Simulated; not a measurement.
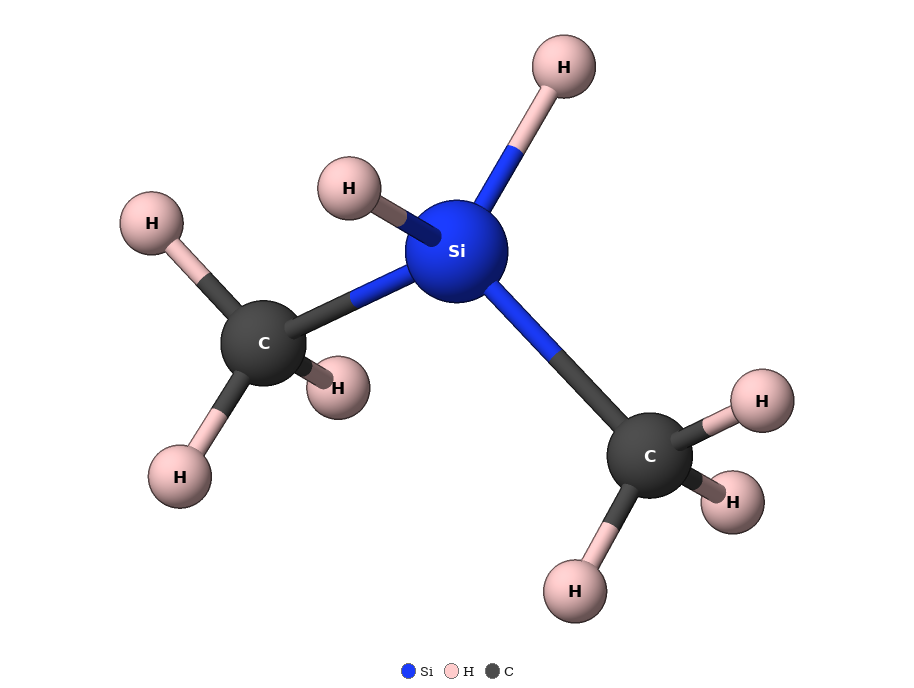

Harmonic vibrations computed with RKS PBE0-D4/def2-TZVP at a stationary point of the same level.

How many imaginary frequencies does it have?

A minimum: no imaginary frequency, and the lowest mode lies at 155 cm⁻¹.

How many vibrational modes are there, and where do they lie?

27 modes: 155, 172, 207, 461, 578, 637, 662, 733, 856, 877, 888, 920, 957, 1274, 1280, 1445, 1448, 1454, 1459, 2197, 2199, 3049, 3049, 3131, 3133, 3136, 3136 cm⁻¹.

Run time: the PBE0-D4/def2-TZVP vibrational analysis behind this (11 atoms in its input) took 20 s on 8 threads of Intel Xeon 6975P-C. The host was shared, and the program was a development build.
